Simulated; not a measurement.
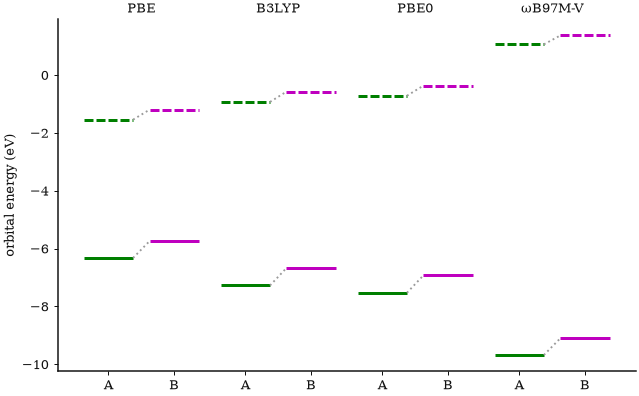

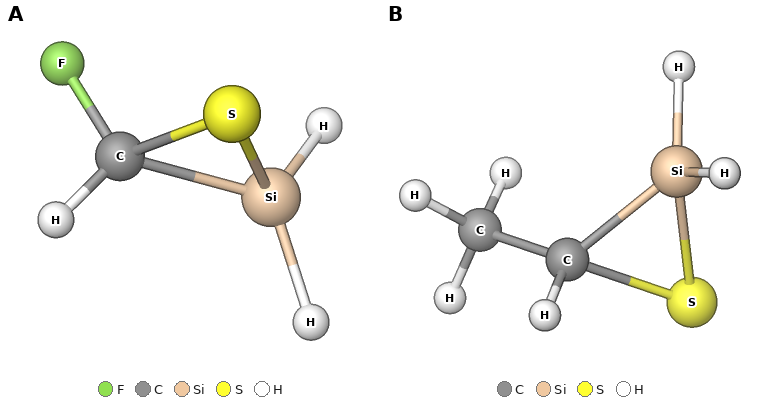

One change: A, CH₃FSSi (SMILES F[C@H]1[SiH2]S1), becomes B, C₂H₆SSi (SMILES C[C@@H]1[SiH2]S1). F on C is replaced by CH₃. HOMO (solid) and LUMO (dashed) computed in def2-TZVPP at PBE0-D4/def2-TZVP geometries, both minima by their frequencies, gas phase. Empty levels above zero depend strongly on the basis.

Question: What does the change do to HOMO and LUMO?

Answer: PBE: the HOMO rises by 0.58 eV, the LUMO rises by 0.34 eV, and the separation goes from 4.78 to 4.54 eV. B3LYP: the HOMO rises by 0.60 eV, the LUMO rises by 0.36 eV, and the separation goes from 6.35 to 6.10 eV. PBE0: the HOMO rises by 0.60 eV, the LUMO rises by 0.35 eV, and the separation goes from 6.81 to 6.56 eV. ωB97M-V: the HOMO rises by 0.58 eV, the LUMO rises by 0.31 eV, and the separation goes from 10.74 to 10.47 eV.

Question: Do the functionals agree on the effect?

Answer: They agree on the direction for both levels; the HOMO shift lies between 0.58 and 0.60 eV and the LUMO shift between 0.31 and 0.36 eV, while the separations themselves differ by up to 6.0 eV between functionals.
